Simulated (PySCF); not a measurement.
# Geometry relaxation of Si$_{4}$N$_{4}$H$_{14}$ (part 1 of 3)

- system: Si$_{4}$N$_{4}$H$_{14}$, SMILES N[Si](N[SiH3])(N[SiH3])N[SiH3]
- method: PBE0-D3(BJ)/def2-SVP geometry optimisation, gas phase (PySCF 2.14.0)

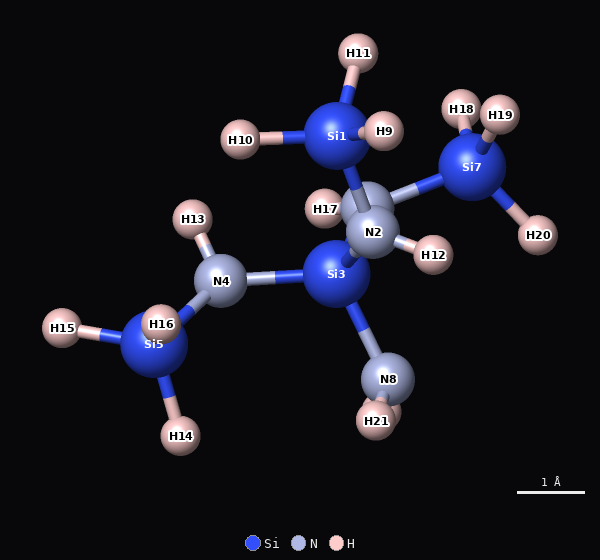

**Figure 1.** The starting structure (ball-and-stick view, seen at a tilt; atoms are numbered from 1 in the order of the input).

### Input
```
{"job": {"xc": "PBE0", "basis": "def2-SVP", "d3": "d3bj", "grid": 2, "kind": "geom", "shake": 0.01}, "charge": 0, "multiplicity": 1}
Si    -1.347181     2.071560     0.628023
N      0.043273     1.393744    -0.067078
Si     0.388352    -0.292819    -0.197127
N      0.238115    -1.081801     1.340200
Si     1.154722    -0.788810     2.737403
N     -0.683758    -1.102675    -1.261752
Si    -1.106369    -0.602262    -2.846821
N      2.035068    -0.333390    -0.815850
H     -1.147148     3.550190     0.576208
H     -1.472656     1.633398     2.020984
H     -2.614755     1.741808    -0.076638
H      0.545580     1.966947    -0.727526
H     -0.765747    -1.376162     1.516914
H      2.531513    -1.060819     2.386411
H      0.665051    -1.743653     3.750436
H      1.069045     0.605395     3.264845
H     -0.869432    -2.055155    -1.027956
H     -2.135874    -1.562199    -3.279723
H     -1.667401     0.746040    -2.763350
H     -0.001056    -0.600392    -3.768292
H      2.709205     0.139907    -0.284522
H      2.376777    -1.263866    -1.090455
```

The first line tells a small driver script what to run in PySCF; the rest is the geometry in Å.

Run on 1 CPU thread, shared host.

Command:
```bash
OMP_NUM_THREADS=1 python <driver script> task.json out
```

### What the program printed
```
step   0  E = -1384.30115424  max force = 0.054563
step   1  E = -1384.31334303  max force = 0.019306
step   2  E = -1384.31419007  max force = 0.005264
step   3  E = -1384.31433776  max force = 0.002745
step   4  E = -1384.31447810  max force = 0.002002
step   5  E = -1384.31466204  max force = 0.003168
step   6  E = -1384.31489537  max force = 0.002659
step   7  E = -1384.31501969  max force = 0.001118
step   8  E = -1384.31511476  max force = 0.000974
step   9  E = -1384.31526237  max force = 0.002389
step  10  E = -1384.31577590  max force = 0.006258
step  11  E = -1384.31520847  max force = 0.008685
step  12  E = -1384.31605299  max force = 0.006636
step  13  E = -1384.31627211  max force = 0.003417
step  14  E = -1384.31715753  max force = 0.001998
step  15  E = -1384.31752106  max force = 0.001423
step  16  E = -1384.31772730  max force = 0.002004
step  17  E = -1384.31789521  max force = 0.002002
step  18  E = -1384.31812999  max force = 0.001979
step  19  E = -1384.31819745  max force = 0.001168
step  20  E = -1384.31825464  max force = 0.000603
step  21  E = -1384.31827978  max force = 0.000792
step  22  E = -1384.31831429  max force = 0.000914
step  23  E = -1384.31837188  max force = 0.001630
step  24  E = -1384.31844332  max force = 0.001680
step  25  E = -1384.31850653  max force = 0.000924
step  26  E = -1384.31856950  max force = 0.000801
step  27  E = -1384.31862555  max force = 0.001129
step  28  E = -1384.31868790  max force = 0.001339
step  29  E = -1384.31875035  max force = 0.001476
step  30  E = -1384.31876162  max force = 0.000635
step  31  E = -1384.31879304  max force = 0.000472
step  32  E = -1384.31880186  max force = 0.000339
optimisation converged
```

### Trajectory as extended XYZ (Å, eV, eV/Å), 33 frames, from step=0 to step=32
```
22
Properties=species:S:1:pos:R:3:forces:R:3 step=0 energy=-37668.75308
Si   -1.3472    2.0716    0.6280   -0.5851   0.9393   0.0881
N     0.0433    1.3937   -0.0671    0.7280  -0.6868  -0.4273
Si    0.3883   -0.2928   -0.1971    1.4598  -0.0301  -0.1321
N     0.2381   -1.0818    1.3402   -2.8058  -0.5870  -0.8549
Si    1.1547   -0.7888    2.7374   -0.1065   0.2551   0.7611
N    -0.6838   -1.1027   -1.2617    0.2660   0.2941   0.4795
Si   -1.1064   -0.6023   -2.8468   -0.7642  -0.1321   0.3754
N     2.0351   -0.3334   -0.8158   -1.8674  -1.3348  -0.8211
H    -1.1471    3.5502    0.5762   -0.1473   0.0858   0.0686
H    -1.4727    1.6334    2.0210   -0.1206  -0.1933   0.5347
H    -2.6148    1.7418   -0.0766   -0.2111  -0.0598  -0.0766
H     0.5456    1.9669   -0.7275    0.1670   0.2388  -0.2250
H    -0.7658   -1.3762    1.5169    1.5825   0.4067  -0.1434
H     2.5315   -1.0608    2.3864    1.0032  -0.1086  -0.0598
H     0.6651   -1.7436    3.7504    0.0013  -0.1413   0.4014
H     1.0691    0.6054    3.2649   -0.0006   0.0808   0.1218
H    -0.8694   -2.0552   -1.0280   -0.1617  -0.8271   0.1262
H    -2.1359   -1.5622   -3.2797   -0.2964  -0.2062  -0.3377
H    -1.6674    0.7460   -2.7633   -0.2155   0.5942  -0.1290
H    -0.0011   -0.6004   -3.7683    0.8381   0.0057  -0.8117
H     2.7092    0.1399   -0.2845    1.3547   0.8316   0.9052
H     2.3768   -1.2639   -1.0905   -0.1185   0.5750   0.1564
22
Properties=species:S:1:pos:R:3:forces:R:3 step=1 energy=-37669.08475
Si   -1.3347    2.1548    0.5419   -0.2980  -0.0491   0.1154
N     0.0429    1.3888   -0.1776    0.2088   0.0246  -0.1182
Si    0.4429   -0.3006   -0.1812   -0.3070   0.1088  -0.0041
N     0.0828   -1.0026    1.3725    0.9928   0.2212  -0.2509
Si    1.0380   -0.8074    2.8077    0.0136   0.1158   0.3012
N    -0.5575   -1.1788   -1.2913   -0.0730  -0.1259  -0.0466
Si   -1.0776   -0.6830   -2.8765    0.0063   0.0354  -0.0829
N     2.0913   -0.3473   -0.6665    0.0678   0.0375   0.1949
H    -1.1687    3.6390    0.5030    0.0606  -0.0053  -0.0251
H    -1.4908    1.7128    1.9641    0.0330   0.0080  -0.0390
H    -2.6228    1.8194   -0.1567    0.0317   0.0445   0.0316
H     0.5437    1.9487   -0.8636    0.0020  -0.0344   0.0011
H    -0.8714   -1.2513    1.5250   -0.8752  -0.2386   0.1046
H     2.4798   -1.0646    2.5143    0.0004  -0.0186  -0.0877
H     0.5757   -1.7703    3.8566   -0.0106  -0.0002  -0.0630
H     0.9545    0.5725    3.3959    0.0174  -0.0477   0.0043
H    -0.7051   -2.1616   -1.0742    0.0269   0.0440   0.0025
H    -2.1174   -1.6396   -3.3705    0.0032   0.0099   0.0758
H    -1.6424    0.7010   -2.8535   -0.0012  -0.0291   0.0613
H     0.0308   -0.6811   -3.8800    0.0480   0.0066  -0.0662
H     2.7826    0.1723   -0.1351   -0.0143   0.0337  -0.0219
H     2.4738   -1.2404   -0.9466    0.0668  -0.1414  -0.0871
22
Properties=species:S:1:pos:R:3:forces:R:3 step=2 energy=-37669.10780
Si   -1.3376    2.1625    0.5271   -0.0658   0.0318   0.0525
N     0.0404    1.4022   -0.2094    0.0330  -0.0371  -0.0616
Si    0.4422   -0.2861   -0.1923   -0.0075   0.0420   0.0394
N     0.1063   -0.9750    1.3714   -0.2707  -0.0627   0.0174
Si    1.0320   -0.8190    2.8352    0.0638   0.0363   0.0164
N    -0.5502   -1.1878   -1.2934    0.0108  -0.0160   0.0044
Si   -1.0801   -0.6915   -2.8754   -0.0158   0.0128  -0.0402
N     2.0976   -0.3360   -0.6651    0.0588  -0.0923   0.0762
H    -1.1549    3.6442    0.4699    0.0119   0.0054  -0.0072
H    -1.4598    1.7321    1.9536    0.0108  -0.0090  -0.0103
H    -2.6391    1.8340   -0.1428    0.0088   0.0054   0.0003
H     0.5336    1.9550   -0.9058   -0.0136  -0.0131  -0.0009
H    -0.8700   -1.2425    1.5150    0.2040   0.0533  -0.0417
H     2.4732   -1.0758    2.5333    0.0037   0.0058  -0.0221
H     0.5483   -1.8231    3.8312   -0.0143  -0.0062  -0.0181
H     0.9497    0.5351    3.4745   -0.0099  -0.0141   0.0051
H    -0.6859   -2.1700   -1.0709    0.0290   0.0064  -0.0045
H    -2.1211   -1.6571   -3.3428   -0.0075  -0.0023   0.0109
H    -1.6603    0.6837   -2.8222    0.0032   0.0002   0.0130
H     0.0137   -0.6723   -3.9007   -0.0033  -0.0016   0.0030
H     2.7834    0.1995   -0.1426   -0.0177   0.0141  -0.0200
H     2.4891   -1.2314   -0.9401   -0.0116   0.0410  -0.0119
22
Properties=species:S:1:pos:R:3:forces:R:3 step=3 energy=-37669.11182
Si   -1.3388    2.1749    0.5281    0.0132   0.0092   0.0293
N     0.0321    1.3961   -0.2071   -0.0029  -0.0216  -0.0463
Si    0.4364   -0.2911   -0.1874   -0.0091   0.0141  -0.0100
N     0.0909   -0.9869    1.3696   -0.1411   0.0028   0.0251
Si    1.0343   -0.8150    2.8213    0.0236  -0.0315  -0.0004
N    -0.5419   -1.1939   -1.3007    0.0223  -0.0004  -0.0182
Si   -1.0824   -0.6960   -2.8792   -0.0174   0.0122   0.0117
N     2.0995   -0.3402   -0.6359    0.0135  -0.0575   0.0565
H    -1.1317    3.6536    0.4645    0.0002  -0.0009  -0.0009
H    -1.4610    1.7483    1.9549    0.0002  -0.0086   0.0014
H    -2.6449    1.8639   -0.1392    0.0010  -0.0001  -0.0063
H     0.5303    1.9446   -0.9030   -0.0047   0.0042  -0.0123
H    -0.8807   -1.2621    1.5134    0.1179   0.0379  -0.0143
H     2.4731   -1.0530    2.4913   -0.0066   0.0127  -0.0009
H     0.5741   -1.8296    3.8171    0.0018  -0.0051   0.0083
H     0.9424    0.5350    3.4658   -0.0089   0.0005   0.0053
H    -0.6665   -2.1782   -1.0829    0.0251  -0.0131  -0.0047
H    -2.1176   -1.6706   -3.3408   -0.0042  -0.0006  -0.0038
H    -1.6766    0.6722   -2.8101    0.0032   0.0059  -0.0038
H     0.0046   -0.6596   -3.9116   -0.0084  -0.0045   0.0083
H     2.7768    0.2000   -0.1077   -0.0081   0.0107  -0.0187
H     2.4981   -1.2316   -0.9122   -0.0105   0.0338  -0.0052
22
Properties=species:S:1:pos:R:3:forces:R:3 step=4 energy=-37669.11564
Si   -1.3284    2.1851    0.5230    0.0776  -0.0017   0.0041
N     0.0306    1.3957   -0.2269   -0.0525   0.0025  -0.0203
Si    0.4382   -0.2892   -0.1907    0.0638  -0.0176  -0.0107
N     0.0852   -0.9807    1.3663    0.0580   0.0842   0.0200
Si    1.0241   -0.8188    2.8236   -0.0005  -0.0542  -0.0574
N    -0.5250   -1.2018   -1.3092    0.0227   0.0043  -0.0176
Si   -1.0968   -0.7029   -2.8769   -0.0244   0.0107   0.0552
N     2.1082   -0.3380   -0.6136   -0.0287  -0.0105   0.0242
H    -1.1079    3.6617    0.4494   -0.0123  -0.0027   0.0078
H    -1.4311    1.7604    1.9515   -0.0104  -0.0002   0.0048
H    -2.6440    1.8819   -0.1275   -0.0079  -0.0028  -0.0080
H     0.5249    1.9382   -0.9304   -0.0075   0.0045  -0.0086
H    -0.8799   -1.2635    1.5022   -0.1029  -0.0230   0.0221
H     2.4648   -1.0292    2.4844   -0.0042   0.0117   0.0172
H     0.5743   -1.8590    3.7980    0.0140  -0.0009   0.0143
H     0.9111    0.5165    3.4937   -0.0098   0.0080   0.0066
H    -0.6273   -2.1897   -1.0957    0.0181  -0.0194  -0.0136
H    -2.1247   -1.6913   -3.3258    0.0008   0.0033  -0.0120
H    -1.7112    0.6552   -2.7851    0.0027   0.0033  -0.0148
H    -0.0278   -0.6417   -3.9262   -0.0040  -0.0061   0.0033
H     2.7764    0.2162   -0.0892    0.0008   0.0073  -0.0102
H     2.5169   -1.2245   -0.8870    0.0067  -0.0006  -0.0065
22
Properties=species:S:1:pos:R:3:forces:R:3 step=5 energy=-37669.12064
Si   -1.3066    2.1989    0.5145    0.1004  -0.0318  -0.0177
N     0.0270    1.3887   -0.2611   -0.0723   0.0329   0.0019
Si    0.4452   -0.2916   -0.1971    0.0872  -0.0585   0.0091
N     0.0720   -0.9715    1.3603    0.1449   0.1183   0.0340
Si    1.0044   -0.8221    2.8239   -0.0426  -0.0554  -0.0701
N    -0.4940   -1.2208   -1.3219    0.0153   0.0083  -0.0233
Si   -1.1214   -0.7096   -2.8641   -0.0257  -0.0010   0.0728
N     2.1240   -0.3375   -0.5819   -0.0645   0.0296  -0.0136
H    -1.0701    3.6721    0.4240   -0.0143  -0.0023   0.0130
H    -1.3798    1.7810    1.9465   -0.0155   0.0111   0.0061
H    -2.6389    1.9069   -0.1063   -0.0108  -0.0015  -0.0048
H     0.5119    1.9208   -0.9788   -0.0060   0.0079  -0.0066
H    -0.8895   -1.2663    1.4847   -0.1629  -0.0366   0.0234
H     2.4495   -0.9815    2.4792    0.0008   0.0044   0.0218
H     0.5798   -1.8986    3.7704    0.0264   0.0006   0.0154
H     0.8509    0.4907    3.5296   -0.0058   0.0095   0.0062
H    -0.5561   -2.2154   -1.1230    0.0070  -0.0092  -0.0256
H    -2.1347   -1.7171   -3.3043    0.0030   0.0053  -0.0143
H    -1.7682    0.6299   -2.7303    0.0000  -0.0036  -0.0173
H    -0.0835   -0.6011   -3.9396    0.0047  -0.0036  -0.0089
H     2.7780    0.2412   -0.0674    0.0119   0.0045   0.0022
H     2.5504   -1.2163   -0.8493    0.0188  -0.0287  -0.0037
22
Properties=species:S:1:pos:R:3:forces:R:3 step=6 energy=-37669.12699
Si   -1.2609    2.2185    0.5058    0.0703  -0.0431  -0.0362
N     0.0283    1.3829   -0.3165   -0.0612   0.0456   0.0267
Si    0.4657   -0.2897   -0.2113    0.0707  -0.0627   0.0149
N     0.0567   -0.9450    1.3478    0.1297   0.0961   0.0427
Si    0.9620   -0.8308    2.8306   -0.0520  -0.0211  -0.0513
N    -0.4383   -1.2423   -1.3460    0.0100   0.0003  -0.0052
Si   -1.1680   -0.7291   -2.8413    0.0015   0.0030   0.0560
N     2.1535   -0.3294   -0.5457   -0.0566   0.0342  -0.0536
H    -1.0097    3.6876    0.3927   -0.0083   0.0019   0.0124
H    -1.2850    1.8130    1.9425   -0.0117   0.0182   0.0065
H    -2.6199    1.9412   -0.0627   -0.0076  -0.0009   0.0022
H     0.4928    1.9014   -1.0574   -0.0067   0.0068  -0.0019
H    -0.9040   -1.2540    1.4472   -0.1367  -0.0281   0.0028
H     2.4162   -0.9119    2.5013    0.0076  -0.0040   0.0112
H     0.5722   -1.9651    3.7242    0.0271  -0.0022   0.0063
H     0.7412    0.4387    3.5962   -0.0031   0.0034   0.0001
H    -0.4317   -2.2441   -1.1751   -0.0111  -0.0117  -0.0282
H    -2.1484   -1.7770   -3.2622    0.0052   0.0013  -0.0056
H    -1.8756    0.5710   -2.6462   -0.0066  -0.0048  -0.0095
H    -0.1912   -0.5427   -3.9625    0.0065   0.0013  -0.0131
H     2.7885    0.2852   -0.0508    0.0154  -0.0006   0.0173
H     2.6059   -1.1978   -0.8025    0.0177  -0.0330   0.0054
22
Properties=species:S:1:pos:R:3:forces:R:3 step=7 energy=-37669.13037
Si   -1.2314    2.2252    0.4983    0.0120  -0.0223  -0.0194
N     0.0265    1.3730   -0.3523   -0.0107   0.0154   0.0169
Si    0.4795   -0.2943   -0.2206    0.0276  -0.0575   0.0197
N     0.0461   -0.9266    1.3412    0.0470   0.0462   0.0360
Si    0.9340   -0.8312    2.8341   -0.0282   0.0012  -0.0081
N    -0.4034   -1.2619   -1.3598    0.0116   0.0093   0.0114
Si   -1.1928   -0.7331   -2.8176   -0.0023  -0.0064   0.0018
N     2.1704   -0.3317   -0.5308   -0.0191   0.0300  -0.0563
H    -0.9768    3.6920    0.3638   -0.0003   0.0013   0.0036
H    -1.2215    1.8397    1.9404   -0.0018   0.0134   0.0037
H    -2.6079    1.9520   -0.0298   -0.0007  -0.0032   0.0047
H     0.4734    1.8821   -1.1104   -0.0036   0.0074   0.0000
H    -0.9164   -1.2415    1.4239   -0.0469  -0.0030  -0.0109
H     2.3927   -0.8614    2.5172    0.0055  -0.0031  -0.0006
H     0.5760   -1.9986    3.6983    0.0169  -0.0041  -0.0015
H     0.6688    0.4104    3.6315   -0.0027  -0.0022  -0.0015
H    -0.3555   -2.2673   -1.2176   -0.0162   0.0078  -0.0219
H    -2.1477   -1.8026   -3.2427    0.0033  -0.0030  -0.0032
H    -1.9402    0.5353   -2.5718   -0.0083  -0.0079  -0.0026
H    -0.2555   -0.4848   -3.9613    0.0037   0.0073  -0.0041
H     2.7961    0.3024   -0.0490    0.0092  -0.0078   0.0205
H     2.6360   -1.1963   -0.7773    0.0039  -0.0187   0.0119
22
Properties=species:S:1:pos:R:3:forces:R:3 step=8 energy=-37669.13296
Si   -1.1967    2.2354    0.4978   -0.0358   0.0055   0.0015
N     0.0302    1.3685   -0.3802    0.0307  -0.0104   0.0018
Si    0.4945   -0.2948   -0.2286   -0.0261  -0.0158  -0.0181
N     0.0349   -0.9057    1.3342   -0.0501  -0.0112   0.0035
Si    0.9027   -0.8326    2.8381    0.0077   0.0147   0.0289
N    -0.3688   -1.2686   -1.3786    0.0078  -0.0046   0.0263
Si   -1.2211   -0.7444   -2.8017    0.0109   0.0109  -0.0249
N     2.1877   -0.3332   -0.5175    0.0227   0.0172  -0.0485
H    -0.9420    3.6999    0.3388    0.0035   0.0005  -0.0071
H    -1.1496    1.8748    1.9454    0.0069   0.0058   0.0016
H    -2.5896    1.9623    0.0135    0.0037  -0.0057   0.0067
H     0.4586    1.8699   -1.1541    0.0006   0.0028   0.0037
H    -0.9302   -1.2245    1.3964    0.0441   0.0212  -0.0115
H     2.3648   -0.8093    2.5355    0.0004   0.0019  -0.0095
H     0.5815   -2.0354    3.6679    0.0031  -0.0049  -0.0070
H     0.5907    0.3758    3.6690   -0.0046  -0.0073  -0.0019
H    -0.2787   -2.2749   -1.2678   -0.0152  -0.0042  -0.0028
H    -2.1319   -1.8503   -3.2312    0.0072  -0.0061   0.0044
H    -2.0269    0.4777   -2.5117   -0.0103  -0.0021   0.0068
H    -0.3274   -0.4243   -3.9633   -0.0005   0.0106   0.0082
H     2.8070    0.3113   -0.0407   -0.0002  -0.0152   0.0221
H     2.6610   -1.1970   -0.7534   -0.0065  -0.0035   0.0158
22
Properties=species:S:1:pos:R:3:forces:R:3 step=9 energy=-37669.13698
Si   -1.1475    2.2464    0.4873   -0.0790   0.0397   0.0323
N     0.0332    1.3527   -0.4243    0.0692  -0.0421  -0.0265
Si    0.5132   -0.3036   -0.2403   -0.0608   0.0072  -0.0459
N     0.0173   -0.8808    1.3242   -0.1229  -0.0553  -0.0333
Si    0.8590   -0.8308    2.8418    0.0456   0.0210   0.0594
N    -0.3221   -1.2865   -1.4037    0.0003  -0.0051   0.0355
Si   -1.2582   -0.7447   -2.7655   -0.0011   0.0159  -0.0590
N     2.2102   -0.3458   -0.4987    0.0620   0.0064  -0.0346
H    -0.9007    3.7053    0.2715    0.0043  -0.0035  -0.0208
H    -1.0343    1.9412    1.9438    0.0172  -0.0039  -0.0002
H    -2.5626    1.9617    0.0798    0.0087  -0.0104   0.0082
H     0.4317    1.8383   -1.2240    0.0133   0.0015   0.0097
H    -0.9481   -1.2081    1.3577    0.1109   0.0361   0.0020
H     2.3206   -0.7153    2.5571   -0.0064   0.0096  -0.0135
H     0.6080   -2.0835    3.6210   -0.0118  -0.0059  -0.0090
H     0.4692    0.3216    3.7176   -0.0076  -0.0110  -0.0013
H    -0.1749   -2.2907   -1.3494   -0.0102   0.0053   0.0196
H    -2.0967   -1.8918   -3.2329    0.0100  -0.0080   0.0034
H    -2.1470    0.3921   -2.3859   -0.0130  -0.0041   0.0102
H    -0.4305   -0.2935   -3.9334   -0.0029   0.0158   0.0225
H     2.8202    0.3079   -0.0221   -0.0090  -0.0200   0.0219
H     2.6905   -1.2116   -0.7139   -0.0168   0.0111   0.0195
```

The PBE0-D3(BJ)/def2-SVP geometry optimisation behind this (22 atoms in its input) took 15 min of wall time on one thread of Intel Xeon Platinum 8488C, with a peak memory of 1.2 GiB. The machine was shared, so the time is rough.
